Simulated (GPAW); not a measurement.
## Property calculation, with input and output: SF$_{2}$

- system: SF$_{2}$ (sulfur difluoride)
- method: PBE/dzp, scalar-relativistic datasets (GPAW 26.7.0)

The geometry comes from this level: GFN2-xTB.

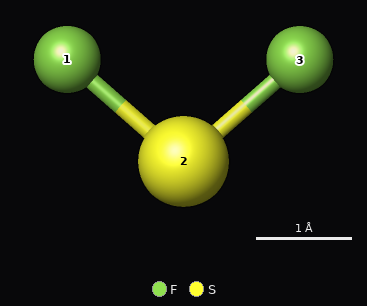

Figure 1. The structure as given in the input (ball-and-stick view, seen at a tilt; atoms are numbered from 1 in the order of the input).

## Input (run.py)
```python
import numpy as np
from ase.io import read
from ase.units import Debye
from gpaw import GPAW

atoms = read('mol.xyz')
atoms.center(vacuum=4.5)

calc = GPAW(mode='lcao',
            h=0.2,
            maxiter=50,
            xc='PBE',
            multiplicity=2,
            basis='dzp',
            txt='-')
atoms.calc = calc

energy = atoms.get_potential_energy()
print(f'Energy: {energy:.5f} eV')
forces = atoms.get_forces()
print('Forces (eV/Ang)')
for symbol, f in zip(atoms.symbols, forces):
    print(f'{symbol:2} {f[0]:9.4f} {f[1]:9.4f} {f[2]:9.4f}')
dipole = atoms.get_dipole_moment() / Debye
print(f'Dipole = {np.linalg.norm(dipole):.3f} D')
homo, lumo = calc.get_homo_lumo()
print(f'HOMO                    {homo:.3f} eV')
print(f'LUMO                    {lumo:.3f} eV')
print(f'Gap: {lumo - homo:.3f} eV')
```

## File mol.xyz
```
3

F      0.454740     1.131520     0.375070
S     -0.626960     0.131720    -0.328340
F      0.172220    -1.263230    -0.046730
```

Machine: 1 thread of Arm Neoverse V1, 24 GiB of memory available, shared host.

Launch command:
```bash
python run.py
```

## Log
```
TypeError: GPAW() got an unexpected keyword argument 'multiplicity'
```

## Outcome

| quantity | value |
| --- | --- |
| outcome | refused by the program |

Some settings of this run were drawn to be unusual or wrong (badkey set to multiplicity). The program refused the input.

Time and hardware: the GPAW run behind this (3 atoms in its input) lasted 0.69 s of wall time on one thread of Arm Neoverse V1. The machine was shared, so the time is rough.
